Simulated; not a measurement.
# C3H9F2NSi: molecular dynamics, part 2 of 2

Purpose: to follow the molecule's vibrations and see whether its bonds hold. The start is relaxed first. Runs: 141 steps of 0.25 fs under a Nosé-Hoover thermostat at 1000 K; 196 steps of 0.5 fs at constant energy, with velocities drawn for 300 K. SMILES of the start: CN(C)[Si](C)(F)F.

RKS r2SCAN-D4/STO-3G.

**8. Run 2**

196 steps of 0.5 fs at constant energy, with velocities drawn for 300 K, starting from the last frame of an earlier run, with new velocities. H is given a mass of 3.016 u.

input.yaml reads:

```yaml
crystal:
  periodic: [false, false, false]
  atoms:
    - { symbol: Si, position_ang: [0.12119, -0.193665, 0.089262] }
    - { symbol: "N", position_ang: [0.144639, -0.321796, 1.81514] }
    - { symbol: C, position_ang: [-1.153602, -0.634209, 2.637409] }
    - { symbol: H, position_ang: [-1.588652, -1.555042, 2.225002] }
    - { symbol: H, position_ang: [-0.885686, -0.531866, 3.77025] }
    - { symbol: H, position_ang: [-1.940727, 0.034778, 2.239352] }
    - { symbol: C, position_ang: [1.166145, 0.564961, 2.444099] }
    - { symbol: H, position_ang: [1.410278, 0.009305, 3.366707] }
    - { symbol: H, position_ang: [2.080086, 0.50128, 1.807218] }
    - { symbol: H, position_ang: [0.792602, 1.631402, 2.465994] }
    - { symbol: F, position_ang: [1.701809, -0.427655, -0.25602] }
    - { symbol: F, position_ang: [-0.174259, 1.30267, -0.380137] }
    - { symbol: C, position_ang: [-1.040471, -1.443835, -0.784012] }
    - { symbol: H, position_ang: [-0.555691, -2.390243, -0.470977] }
    - { symbol: H, position_ang: [-2.056547, -1.33171, -0.433633] }
    - { symbol: H, position_ang: [-0.999335, -1.326334, -1.934168] }
basis:
  gaussian: { orbitals: STO-3G }
hamiltonian:
  xc: r2scan
  dispersion: d4
md:
  timestep: 0.5
  n_steps: 196
  ensemble: nve
  temperature: 300.0
  initial_velocities: maxwell_boltzmann
  seed: 100555
  masses: [{ species: H, mass: 3.016 }]
```

On the command line:

```sh
> dft run input.yaml --threads 1 --pin off --max-ram 2048MiB --backend cpu --events-out ev --progress --plain --runs-dir out
```

Standard output, shortened:

```text
Warning: RAYON_NUM_THREADS=1 ignored (pool sized by the plan → 1); use --threads N
[...]
Functional definition: r2SCAN
[...]
717 factors; integrals over basis functions are off by at most 1.1e-5 eV
[...]
mean field -17827.46738613 eV, -655.1473425490 hartree, gradient 9.7e-6 eV, S^2 0.000000; 0 other end points of the search recorded, 0 dependent functions left out
[...]
reference -17827.46739308 eV, -655.1473428044 hartree; 33, 33 occupied and 15, 15 virtual orbitals, 717 factors
md step     0: t =     0.00 fs  T =   300.0 K  F+E_penalty+E_count = -17827.56490234 eV  E_kin = 0.542892 eV  conserved = -17827.02201034 eV  (24 SCF iters)
[...]
md step    24: t =    12.00 fs  T =   439.9 K  F+E_penalty+E_count = -17827.81843760 eV  E_kin = 0.796070 eV  conserved = -17827.02236801 eV  (25 SCF iters)
[...]
md step    48: t =    24.00 fs  T =   618.6 K  F+E_penalty+E_count = -17828.14324898 eV  E_kin = 1.119523 eV  conserved = -17827.02372606 eV  (26 SCF iters)
[...]
md step    72: t =    36.00 fs  T =   446.9 K  F+E_penalty+E_count = -17827.83137200 eV  E_kin = 0.808740 eV  conserved = -17827.02263212 eV  (27 SCF iters)
[...]
md step    96: t =    48.00 fs  T =   368.3 K  F+E_penalty+E_count = -17827.68848540 eV  E_kin = 0.666401 eV  conserved = -17827.02208461 eV  (26 SCF iters)
md step    97: t =    48.50 fs  T =   359.3 K  F+E_penalty+E_count = -17827.67221245 eV  E_kin = 0.650201 eV  conserved = -17827.02201147 eV  (26 SCF iters)
```

**9. The log goes on: dynamics from the last frame of an earlier run**

The log, continued, shortened:

```text
md step    98: t =    49.00 fs  T =   355.5 K  F+E_penalty+E_count = -17827.66532734 eV  E_kin = 0.643372 eV  conserved = -17827.02195551 eV  (27 SCF iters)
[...]
md step   122: t =    61.00 fs  T =   526.1 K  F+E_penalty+E_count = -17827.97492926 eV  E_kin = 0.952116 eV  conserved = -17827.02281277 eV  (27 SCF iters)
[...]
md step   146: t =    73.00 fs  T =   588.4 K  F+E_penalty+E_count = -17828.08763129 eV  E_kin = 1.064821 eV  conserved = -17827.02280992 eV  (27 SCF iters)
[...]
md step   170: t =    85.00 fs  T =   536.3 K  F+E_penalty+E_count = -17827.99384427 eV  E_kin = 0.970421 eV  conserved = -17827.02342317 eV  (27 SCF iters)
[...]
md step   194: t =    97.00 fs  T =   405.0 K  F+E_penalty+E_count = -17827.75469026 eV  E_kin = 0.732974 eV  conserved = -17827.02171634 eV  (25 SCF iters)
[...]
Atom 6 at     1.119806     0.428438     2.681562 Å, force     0.965337     1.344600    -1.248003 eV/Å
Atom 7 at     1.400198    -0.079589     3.595631 Å, force     0.003806     0.402304     1.375172 eV/Å
Atom 8 at     2.062643     0.556931     2.099969 Å, force    -0.333065     0.044652     0.180610 eV/Å
Atom 9 at     0.621286     1.426233     2.770700 Å, force     0.718000    -0.092857     0.947306 eV/Å
Atom 10 at     1.729745    -0.320267    -0.487740 Å, force    -0.962349    -0.097859     0.451255 eV/Å
Atom 11 at    -0.303551     1.230098    -0.454754 Å, force    -0.360236     1.056638    -0.094378 eV/Å
Atom 12 at    -0.979368    -1.535125    -0.697521 Å, force    -0.430698    -0.271375     1.373669 eV/Å
Atom 13 at    -0.340218    -2.440106    -0.825689 Å, force    -0.887311     0.335698    -0.127286 eV/Å
Atom 14 at    -1.917823    -1.780621    -0.072511 Å, force     1.887972     0.303043    -1.030413 eV/Å
Atom 15 at    -1.326746    -1.158889    -1.663580 Å, force     0.029666    -0.265930    -0.264550 eV/Å
Dipole moment:    -0.166571     0.056578    -0.055757 e Å
```

Run time: 21 min. Hardware: 1 thread of Arm Neoverse V2, shared host; peak memory 0.14 GiB.

**10. What the atoms did**

One step in 15; energies are changes from step 0:

```
time (fs)  T (K)  potential energy change (meV/atom)  total energy change (meV/atom)
      0.0    300                                 0.0                            0.00
      7.5    623                               -36.6                           -0.11
     15.0    330                                -3.4                           -0.02
     22.5    590                               -32.9                           -0.08
     30.0    352                                -5.9                           -0.03
     37.5    538                               -27.0                           -0.06
     45.0    493                               -21.9                           -0.03
     52.5    473                               -19.6                           -0.04
     60.0    545                               -27.8                           -0.04
     67.5    422                               -13.9                            0.00
     75.0    552                               -28.6                           -0.06
     82.5    381                                -9.2                            0.00
     90.0    504                               -23.1                           -0.02
     97.5    412                               -12.6                            0.02
     98.0    425                               -14.1                            0.01
```

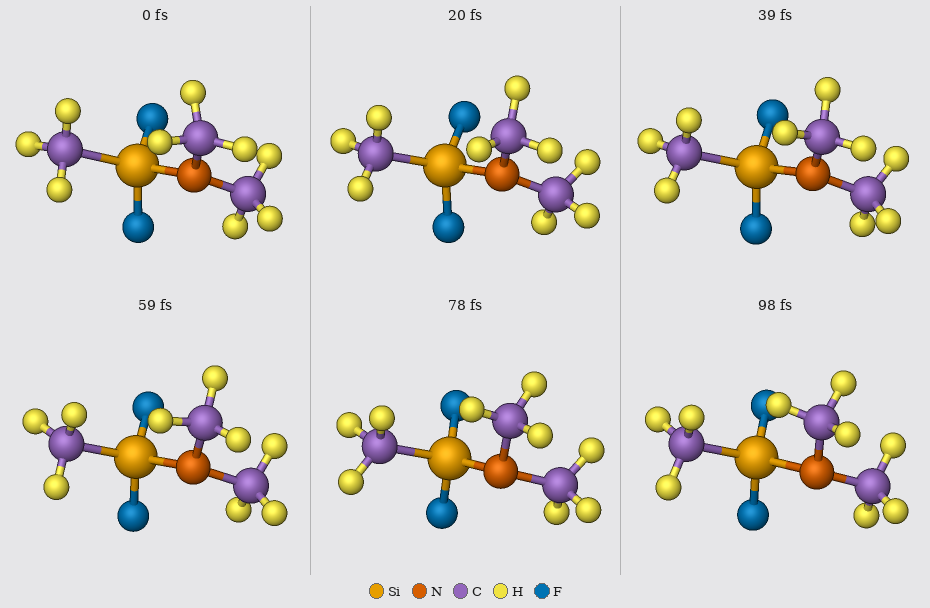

The system at six times, viewed from a free direction. Sticks join atoms within a bonding distance in each frame.

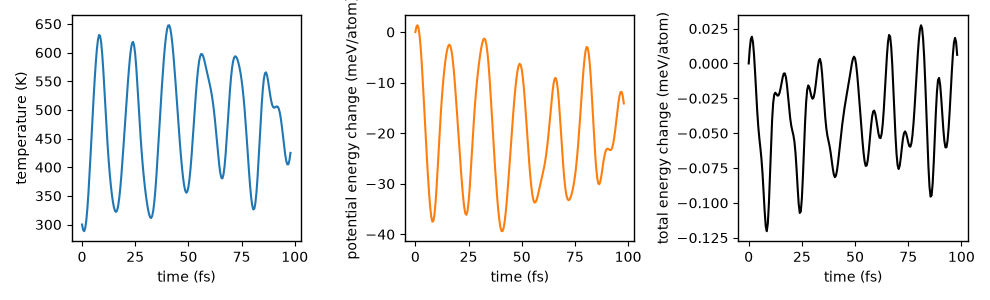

Traces against time; each panel has its own scale.

**11. Positions and forces**

Positions (Å) and forces (eV/Å):

```xyz
16
time_fs=16.5 T=325 dE=-0.0452
Si    0.106   -0.229    0.038    1.319    2.138    0.981
N     0.110   -0.315    1.774   -0.050   -0.401   -0.251
C    -1.102   -0.526    2.504   -0.137   -0.044    4.598
H    -1.352   -1.561    2.427   -1.936   -1.234   -1.378
H    -0.950   -0.576    3.638    0.958    0.612   -1.091
H    -1.894    0.244    2.507   -0.595   -0.271   -1.220
C     1.110    0.459    2.451    1.716    2.925    0.909
H     1.419    0.182    3.471    0.105   -1.736   -0.101
H     1.998    0.522    1.784   -0.079   -0.159    0.397
H     0.864    1.522    2.734   -0.574    0.009   -1.135
F     1.687   -0.433   -0.236    0.606   -0.078   -0.680
F    -0.194    1.351   -0.349   -0.073   -0.762   -0.275
C    -0.955   -1.448   -0.741   -0.900   -1.903   -2.883
H    -0.634   -2.501   -0.620    0.348    0.528    0.168
H    -1.958   -1.446   -0.347   -0.791    0.333    0.211
H    -1.039   -1.313   -1.875    0.084    0.042    1.750
16
time_fs=32.5 T=311 dE=-0.0206
Si    0.151   -0.175    0.041   -0.437   -1.953    0.570
N     0.092   -0.344    1.798    0.937    0.203   -0.945
C    -1.162   -0.553    2.604    2.490    2.057    0.221
H    -1.761   -1.407    2.323    0.628   -2.022    0.396
H    -0.653   -0.447    3.623   -2.393   -0.814   -0.582
H    -1.922    0.200    2.383   -0.133    1.531    0.750
C     1.153    0.522    2.531   -1.372   -0.975   -1.838
H     1.418   -0.123    3.390    0.028    1.150    0.737
H     2.071    0.569    1.880   -0.795    0.068    0.301
H     0.753    1.579    2.695    0.772   -1.176    0.668
F     1.741   -0.443   -0.296   -0.498    0.366   -0.182
F    -0.227    1.358   -0.366    0.038    0.025   -0.426
C    -0.998   -1.557   -0.765    1.014    1.319   -1.074
H    -0.560   -2.602   -0.698   -0.604    1.429   -0.072
H    -1.994   -1.505   -0.301    0.151   -0.319    0.013
H    -1.133   -1.247   -1.858    0.172   -0.889    1.461
16
time_fs=49.0 T=356 dE=-0.1004
Si    0.168   -0.217    0.054   -0.258    1.662   -0.924
N     0.138   -0.375    1.783   -1.680   -0.710    2.425
C    -1.161   -0.452    2.615    1.924    0.007    1.374
H    -1.570   -1.401    2.391   -2.195   -1.050   -1.722
H    -1.134   -0.639    3.747    1.802    0.803   -1.142
H    -1.737    0.478    2.564   -0.946   -0.141   -0.796
C     1.088    0.422    2.522    1.615    2.703    0.902
H     1.391    0.035    3.499    0.400   -1.414    0.106
H     1.995    0.618    1.905   -0.218   -0.236    0.326
H     0.745    1.430    2.904   -0.384   -0.132   -1.141
F     1.742   -0.413   -0.384   -0.523    0.058    0.173
F    -0.246    1.323   -0.422    0.394   -0.845    0.259
C    -0.966   -1.436   -0.756   -0.526   -2.676   -0.596
H    -0.451   -2.432   -0.693   -0.255    0.721   -0.105
H    -1.921   -1.642   -0.227    0.430    0.664   -0.100
H    -1.222   -1.345   -1.843    0.421    0.586    0.959
16
time_fs=65.5 T=382 dE=-0.1473
Si    0.150   -0.207    0.062    1.025   -0.997    2.428
N     0.141   -0.450    1.924    1.446    0.011   -4.247
C    -1.169   -0.452    2.555    0.880    1.527    2.473
H    -1.888   -1.089    2.083   -0.167   -2.355    0.004
H    -0.812   -0.612    3.631   -2.143   -0.449   -0.872
H    -1.780    0.463    2.507    0.485    1.346    0.448
C     1.121    0.454    2.636   -0.643    0.365   -2.055
H     1.493   -0.101    3.497   -0.065    0.441    1.097
H     2.002    0.609    1.957   -0.587   -0.027    0.386
H     0.621    1.450    2.808    0.868   -0.536    0.771
F     1.685   -0.371   -0.450    0.326   -0.069    0.215
F    -0.237    1.244   -0.469   -0.555    1.583   -0.259
C    -0.920   -1.477   -0.728   -0.439   -0.702    0.931
H    -0.333   -2.445   -0.746   -1.268    0.971   -0.199
H    -1.853   -1.540   -0.096    0.948   -0.551   -1.051
H    -1.178   -1.115   -1.730   -0.111   -0.558   -0.072
16
time_fs=81.5 T=337 dE=-0.0674
Si    0.184   -0.216    0.151   -0.877    1.038   -4.245
N     0.207   -0.484    1.806   -1.090    0.785    5.014
C    -1.200   -0.396    2.498    2.535   -0.814    2.445
H    -1.881   -1.130    2.104   -1.138    0.258   -1.746
H    -1.200   -0.830    3.575    1.059    1.200   -1.345
H    -1.464    0.682    2.583   -0.908   -0.585   -0.353
C     1.122    0.438    2.621    0.146    0.900   -0.660
H     1.390    0.029    3.590    0.451   -1.262    0.395
H     2.047    0.658    2.031   -0.429   -0.316    0.404
H     0.719    1.427    2.975   -0.479   -0.289   -1.122
F     1.664   -0.339   -0.484    0.859   -0.109    0.211
F    -0.269    1.274   -0.509    0.173   -1.210    1.044
C    -0.901   -1.508   -0.672   -2.045   -1.667    0.174
H    -0.528   -2.538   -0.907    0.573    1.047    0.577
H    -1.886   -1.741   -0.142    1.395    0.787   -0.559
H    -1.183   -1.118   -1.652   -0.224    0.239   -0.232
16
time_fs=98.0 T=425 dE=-0.2261
Si    0.165   -0.216    0.064    1.022   -1.376    1.967
N     0.233   -0.463    1.960   -0.787   -1.186   -3.819
C    -1.140   -0.386    2.502   -0.106    1.347    1.706
H    -1.772   -0.742    1.709   -1.098   -1.852    0.111
H    -1.188   -0.830    3.570   -0.384    0.096   -2.009
H    -1.569    0.648    2.590    0.721    0.212    0.481
C     1.120    0.428    2.682    0.965    1.345   -1.248
H     1.400   -0.080    3.596    0.004    0.402    1.375
H     2.063    0.557    2.100   -0.333    0.045    0.181
H     0.621    1.426    2.771    0.718   -0.093    0.947
F     1.730   -0.320   -0.488   -0.962   -0.098    0.451
F    -0.304    1.230   -0.455   -0.360    1.057   -0.094
C    -0.979   -1.535   -0.698   -0.431   -0.271    1.374
H    -0.340   -2.440   -0.826   -0.887    0.336   -0.127
H    -1.918   -1.781   -0.072    1.888    0.303   -1.030
H    -1.327   -1.159   -1.664    0.030   -0.266   -0.265
```

Reading of run 2. The temperature starts at 300 K and averages 483 K in the second half, where it ranges from 326 to 597 K; the start was no minimum (force components up to 2.3 eV/Å), and the potential energy that it sheds (21 meV/atom) turns into motion, which in so few atoms is no thermal temperature. The total energy strays from its start by at most 0.12 meV/atom, 0.2 % of the mean kinetic energy, which is good for a step of 0.5 fs. The bonds all hold.

**12. What came out**

This closing draws on all 2 parts.

| quantity | value |
| --- | --- |
| relaxation of the start | 26 moves, 0.425 eV lower |
| run 1: length | 141 steps of 0.25 fs |
| run 1: temperature, first and last step | 1000 and 373 K |
| run 1: temperature, second half | mean 509 K, from 296 to 763 K |
| run 1: potential energy, second half | +58 meV/atom from this run's first step |
| run 1: largest change of the conserved energy | 0.13 meV/atom |
| run 1: bonds formed or broken | 0 |
| run 2: length | 196 steps of 0.5 fs |
| run 2: temperature, first and last step | 300 and 425 K |
| run 2: temperature, second half | mean 483 K, from 326 to 597 K |
| run 2: potential energy, second half | -21 meV/atom from this run's first step |
| run 2: largest change of the total energy | 0.12 meV/atom |
| run 2: bonds formed or broken | 0 |

In words: Mean temperatures of the second halves: 509 K, 483 K. No bond formed or broke in any run. Averages from a run of 98 fs with 16 atoms are rough. The basis is very small, so the numbers are rough.
